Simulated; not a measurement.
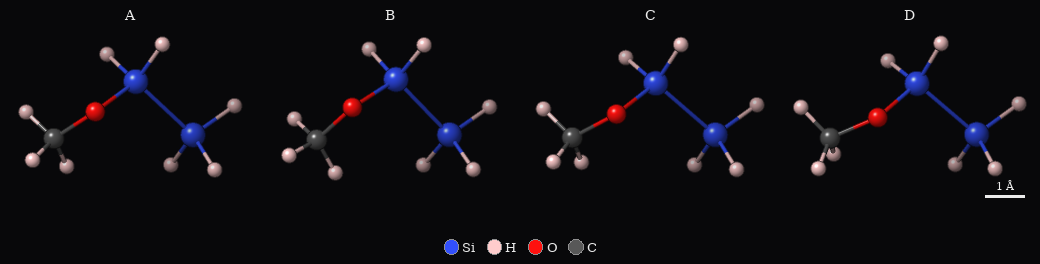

4 geometries from one relaxation of CH8OSi2, in shuffled order. A ball-and-stick model, seen at a tilt.

The run prepares the start of a later molecular dynamics calculation, from a guessed geometry.

Level of theory: RKS B3LYP/STO-3G. Settings: no spin polarisation; force threshold 0.02 eV/Å; at most 40 steps.

> Order the frames from highest to lowest energy.

D, C, A, B. They are steps 0, 3, 4, 10, at +37.2 kJ/mol, +4.22 kJ/mol, +2.13 kJ/mol relative to the last. Over 10 geometry steps the energy falls by 37.2 kJ/mol. Largest force component: 2.1 eV/Å at the start, 0.0094 eV/Å at the end. An H atom moves most after the best rigid fit: 0.97 Å. By element the largest moves are H 0.97 Å, O 0.39 Å, C 0.20 Å, Si 0.19 Å. Near-neighbour distances that change, for instance: O–Si 1.679 → 1.733 Å, Si–Si 2.220 → 2.272 Å, C–O 1.420 → 1.462 Å, H–Si 1.460 → 1.445 Å. Among the angles between lasting bonds that change: Si–O–C 125.0° → 110.9°, H–Si–O 109.5° → 103.7°, Si–Si–O 109.5° → 114.9°. Among other motions, groups turn about O–Si by about 35°, C–O by about 20°.

Limits of the set-up: STO-3G is a minimal basis, so the numbers are rough.

Cost: the B3LYP/STO-3G relaxation behind this (12 atoms in its input) needed 23 s of wall time on one thread of Arm Neoverse V2, with a peak memory of 0.12 GiB. Launch command: `dft run input.yaml --threads 1 --pin off --max-ram 2048MiB --backend cpu --events-out ev --progress --plain --runs-dir out`. The host was shared, and the program was a development build.
